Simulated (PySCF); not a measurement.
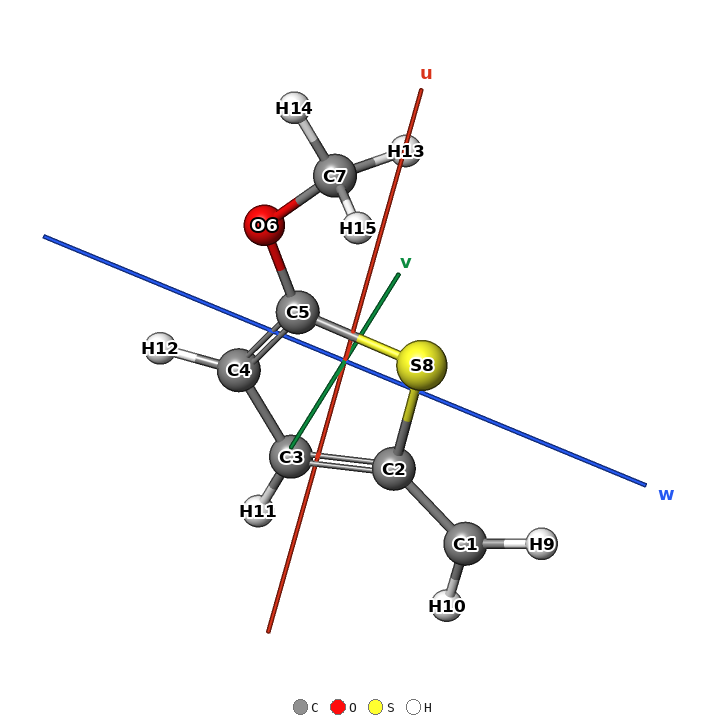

The lines u, v and w are the principal axes of the g tensor. State: neutral, doublet. The geometry was computed by an optimisation with GFN2-xTB. No frequency run is at hand to confirm it as a minimum. Method: UKS B3LYP, pcH-1 on C H O S, non-relativistic, mean-field spin-orbit, GIAO (PySCF 2.14.0).

### Along which axis does g lie farthest from the free-electron value?

Along u (nearly parallel to the C2–S8 bond): the shift is 2460 ppm.

Give the principal values and shifts.

| axis | g | shift (ppm) |
| --- | --- | --- |
| u | 2.00478 | 2460 |
| v | 2.00212 | −199 |
| w | 2.00247 | 153 |

The PySCF run behind this (15 atoms in its input) took 85 s on one thread of Arm Neoverse V1, with a peak memory of 0.97 GiB. The host was shared, so the time is rough.
